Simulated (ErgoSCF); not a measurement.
**O3 (ozone): levels of theory compared**

Wanted: a comparison of 6 runs (HF/STO-3G, HF/6-31G, HF/def2-SVP, HF/aug-cc-pVDZ, B3LYP/6-31G*, SVWN5/def2-SVP) of O3 (ozone). 

The results are computed with ErgoSCF 3.8.

3 further runs of the same task are left out: 2 that didn't finish, 1 set aside as unsound or not needed.

## Step 1: The structure to begin with

O3 has 3 atoms, charge 0, and is taken as a singlet. As SMILES, `O=[O+][O-]`. The shape is that of a PBE0-D4/def2-TZVP optimisation.

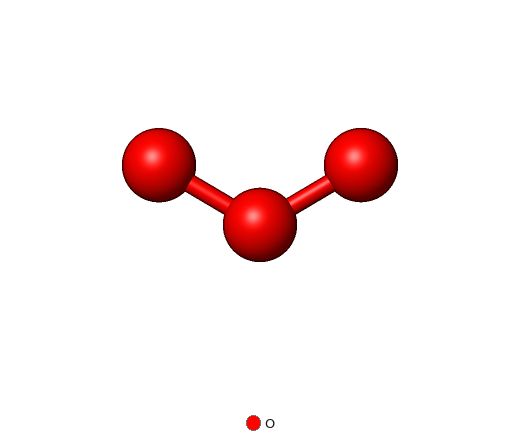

Viewed from a chosen angle; oxygen red.

## Step 2: A single-point energy at HF/STO-3G (run 1)

Input file molecule.xyz:

```xyz
3
O3
O      0.848700    -0.535900     0.409500
O     -0.228900    -0.317600    -0.159400
O     -0.619800     0.853500    -0.250100
```

Input file ergo.in:

```
# O3
set_nthreads(1)
molecule "molecule.xyz"
scf.output_mulliken_pop = 1
basis = "STO-3G"
scf.max_number_of_iterations = 120
tmpdir = "."
scf.use_diagonalization = 1
run "HF"
```

The basis set STO-3G is read from a file made from the Basis Set Exchange's data (not shown).

Run with:

```
$ ergo ergo.in
```

The program printed:

```text
[...]
INSC SCF_general constructor, number of basis functions: 15
[...]
INSC Energy   1 =       -202.26682273274
[...]
INDE E_LUMO =          0.11945299154
[...]
INSC Energy  12 =       -221.28179998497  ( diff     -0.000000000001990 )
[...]
RESC CONVERGED after  12 iterations.
RESC FINAL ENERGY:       -221.28179998497
[...]
INSC SCF: dipole_moment_x [atomic units] =      -0.10941095
INSC SCF: dipole_moment_y [atomic units] =      -0.15178970
INSC SCF: dipole_moment_z [atomic units] =      -0.07618896
[...]
```

Wall time 0.62 s (1 thread of Arm Neoverse V2, shared host).

## Step 3: The vertical excitations at HF/6-31G (run 2)

Input file mol.xyz:

```xyz
3
O3
O      0.848700    -0.535900     0.409500
O     -0.228900    -0.317600    -0.159400
O     -0.619800     0.853500    -0.250100
```

Run with:

```
$ ergo -m mol.xyz -e 'set_nthreads(1)' -e 'scf.output_mulliken_pop = 1' -e 'scf.max_number_of_iterations = 80' -e 'basis = "6-31G"' -e 'tmpdir = "."' -e 'lr.max_iterations = 30' -e 'get_excited_state "HF" 4'
```

The program printed:

```text
[...]
INSC SCF_general constructor, number of basis functions: 27
[...]
INSC Energy   1 =       -152.56481521414
[...]
INDE PURIFICATION CONVERGED after 33 iterations
[...]
INDE PURIFICATION CONVERGED after 26 iterations
[...]
INDE PURIFICATION CONVERGED after 25 iterations
[...]
INDE PURIFICATION CONVERGED after 25 iterations
[...]
INDE E(LUMO) - E(HOMO) <=          0.58488220384 =         15.91545563328 eV
[...]
INSC Energy  13 =       -224.13808939377  ( diff     -0.000000000015802 )
[...]
RESC CONVERGED after  13 iterations.
RESC FINAL ENERGY:       -224.13808939377
[...]
INSC SCF: dipole_moment_x [atomic units] =      -0.14011669
INSC SCF: dipole_moment_y [atomic units] =      -0.19437747
INSC SCF: dipole_moment_z [atomic units] =      -0.09756989
[...]
```

The script printed:

```text
Step  1: ssize:   8 |r|=     0.215258 shift=  0.081778
Step  2: ssize:  16 |r|=    0.0458731 shift=  0.054987
Step  3: ssize:  24 |r|=    0.0198162 shift=  0.053224
Step  4: ssize:  32 |r|=   0.00535571 shift=  0.053078
Step  5: ssize:  40 |r|=  0.000945571 shift=  0.091063
Step  6: ssize:  46 |r|=   0.00162977 shift=  0.303788
STATE 1 TRANSITION MOMENT:           0.00733832 ENERGY             1.444140 eV
STATE 2 TRANSITION MOMENT:         -2.69847e-07 ENERGY             2.477953 eV
STATE 3 TRANSITION MOMENT:             0.830923 ENERGY             4.680001 eV
STATE 4 TRANSITION MOMENT:          6.05187e-07 ENERGY             8.266496 eV
STATE 1 TRANSITION MOMENT:           0.00141496 ENERGY             1.444140 eV
STATE 2 TRANSITION MOMENT:         -5.20297e-08 ENERGY             2.477953 eV
STATE 3 TRANSITION MOMENT:            -0.786185 ENERGY             4.680001 eV
STATE 4 TRANSITION MOMENT:          1.16595e-07 ENERGY             8.266496 eV
STATE 1 TRANSITION MOMENT:           -0.0133572 ENERGY             1.444140 eV
STATE 2 TRANSITION MOMENT:          4.91179e-07 ENERGY             2.477953 eV
STATE 3 TRANSITION MOMENT:              0.37322 ENERGY             4.680001 eV
STATE 4 TRANSITION MOMENT:         -1.10176e-06 ENERGY             8.266496 eV
Eigenvalue  1:     0.053071180 Tran.Mom.:     0.015305768
Eigenvalue  2:     0.091063076 Tran.Mom.:  5.62833611e-07
Eigenvalue  3:     0.171986870 Tran.Mom.:      1.20325104
Eigenvalue  4:     0.303788134 Tran.Mom.:  1.26242711e-06
```

It took 2.4 s on 1 thread of Arm Neoverse V2, shared host.

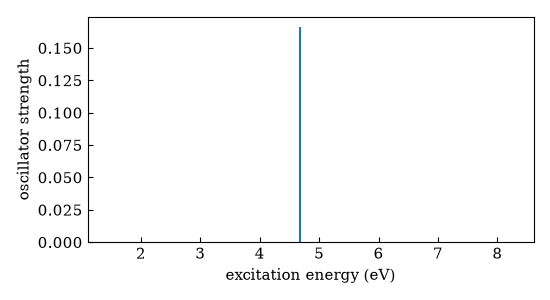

Vertical excitations as sticks.

The roots found:

```csv
excited state,energy (eV),strength
1,1.444,0.0000
2,2.478,0.0000
3,4.680,0.1660
4,8.267,0.0000
```

Runs 3 to 5 aren't shown in full; the table further down has their settings and results.

## Step 4: A single-point energy at SVWN5/def2-SVP (run 6)

Input file run.inp:

```
set_nthreads(1)
molecule_inline
O    1.60381056  -1.01270423   0.77384285
O   -0.43255831  -0.60017702  -0.30122234
O   -1.17125225   1.61288125  -0.47262050
EOF
XC.sparse_mode = 0
scf.output_mulliken_pop = 1
scf.max_number_of_iterations = 120
XC.angint = 41
tmpdir = "."
scf.use_diagonalization = 1
basis = "def2-SVP"
XC.radint = 1e-11
run "SVWN5"
```

The basis set def2-SVP is read from a file made from the Basis Set Exchange's data (not shown).

Run with:

```
$ ergo < run.inp
```

The program printed:

```text
[...]
INSC SCF_general constructor, number of basis functions: 42
[...]
INSC Energy   1 =       -111.50665573879
[...]
INDE E_LUMO =         -0.21219500170
[...]
INSC Energy  81 =       -223.67921443635  ( diff      0.000000000000114 )
[...]
RESC CONVERGED after  81 iterations.
RESC FINAL ENERGY:       -223.67921443635
[...]
INSC SCF: dipole_moment_x [atomic units] =      -0.12714128
INSC SCF: dipole_moment_y [atomic units] =      -0.17639415
INSC SCF: dipole_moment_z [atomic units] =      -0.08853629
[...]
```

Run time: 11 s. Hardware: 1 thread of Arm Neoverse V2, shared host.

## Step 5: All runs side by side

```csv
run,level,task,solver,energy (Eh),dipole moment (D),wall time
1,HF/STO-3G,energy,diagonalisation,-221.281800,0.51,0.62 s
2,HF/6-31G,excited,purification,-224.138089,0.66,2.4 s
3,HF/def2-SVP,energy,diagonalisation,-224.069047,0.83,2.9 s
4,HF/aug-cc-pVDZ,energy,diagonalisation,-224.300929,0.79,20 s
5,B3LYP/6-31G* (spherical functions),energy,diagonalisation,-225.399589,0.63,5.7 s
6,SVWN5/def2-SVP,energy,diagonalisation,-223.679214,0.60,11 s
```

## Step 6: Summary of results

| quantity | value |
| --- | --- |
| run 6: total energy | -223.67921 Eh |
| run 6: dipole moment | 0.60 D |

In words: The dipole moment (its size) runs from 0.51 D (HF/STO-3G) to 0.83 D (HF/def2-SVP). Totals of different functionals can't be ranked against each other. In run 1 the basis is minimal, so the values are rough. All runs together took 42 s, the longest 20 s.
